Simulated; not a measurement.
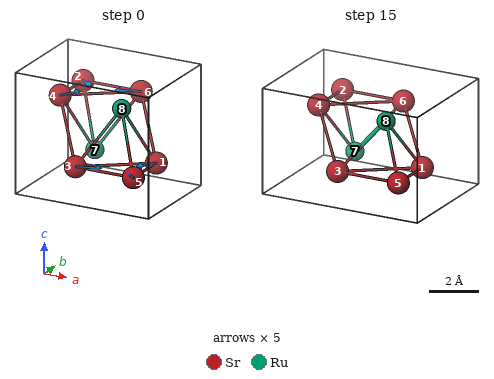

The structure of crystalline Sr3Ru (built on the Ni3Sn (D0_19)_194 type) before (left) and after (right) a relaxation, at one scale. The blue arrows give the displacements (the part carried along by the change of the cell is left out), magnified 5 times.

The picture is a ball-and-stick view of the cell of the calculation, seen slightly off an axis.

Case: Ni3Sn (D0_19) type (P6_3/mmc, No. 194).

Level of theory: DFT PBE, scalar-relativistic, plane waves, PAW.

Input file:
```yaml
crystal:
  lattice:
    - [7.8164412285, 0.0, 0.0]
    - [-3.9082206143, 6.7692366711, 0.0]
    - [0.0, 0.0, 5.0399563736]
  atoms:
    - { symbol: Sr, position: [0.8122340555, 0.6244681111, 0.25] }
    - { symbol: Sr, position: [0.1877659445, 0.8122340555, 0.75] }
    - { symbol: Sr, position: [0.3755318889, 0.1877659445, 0.25] }
    - { symbol: Sr, position: [0.1877659445, 0.3755318889, 0.75] }
    - { symbol: Sr, position: [0.8122340555, 0.1877659445, 0.25] }
    - { symbol: Sr, position: [0.6244681111, 0.8122340555, 0.75] }
    - { symbol: Ru, position: [0.3333333333, 0.6666666667, 0.25] }
    - { symbol: Ru, position: [0.6666666667, 0.3333333333, 0.75] }
basis:
  ecutwfc: 420
kpoints:
  mp_grid: { grid: [6, 6, 8] }
hamiltonian:
  xc: pbe
scf:
  occupations: { method: gaussian, width: 0.1 }
output:
  forces: true
  stress: true
  eigenvalues: true
relax:
  adjacent_minimum: "off"
  f_tol: 0.01
  max_steps: 80
  cell: { stress_tol: 0.05 }
```

Launched with:
```bash
dft run input.yaml --threads 1 --pin off --max-ram 2560MiB --backend cpu --events-out ev --progress --plain --runs-dir out
```

Question: Describe what moved and what it gained.

Answer: The largest moves relative to the cell, 0.23 Å, are those of Sr1, Sr2, Sr3, Sr4, Sr5 and Sr6. Sr3 goes along [2 1 0]. Ru stays in place. The volume changes by +18.0 %, with a = b 7.816 → 9.100 Å (+16.4 %), c 5.040 → 4.386 Å (−13.0 %). Some distances before and after: Sr1–Sr2 3.579 → 3.872 Å, Sr1–Ru8 3.199 → 3.011 Å, Sr1–Sr3 3.413 → 3.573 Å. Bond angles that change, for instance: Sr2–Ru7–Sr2 103.9° → 93.5°, Sr2–Ru7–Sr4 64.5° → 72.8°, Sr2–Ru7–Sr4 144.1° → 139.9°. The space group stays P6_3/mmc (No. 194). Over 11 accepted moves (15 points after the start) the energy falls by 14.4 meV per atom. The largest force component goes from 0.0086 to 0.0048 eV/Å. Pressure: 0.31 GPa at the start and 0.00 GPa at the end. The line search rejected the trial steps at points 4, 13 of the run, counted from 0. The SCF was repeated twice at an unchanged geometry on a basis and grid sized afresh for the cell, which shifted the energy by 1.6 meV per atom at most.

The PBE cell relaxation behind this (8 atoms in its input) took 10 min of wall time on one thread of Arm Neoverse V1, with a peak memory of 0.75 GiB. The host was shared, and the program was a development build.
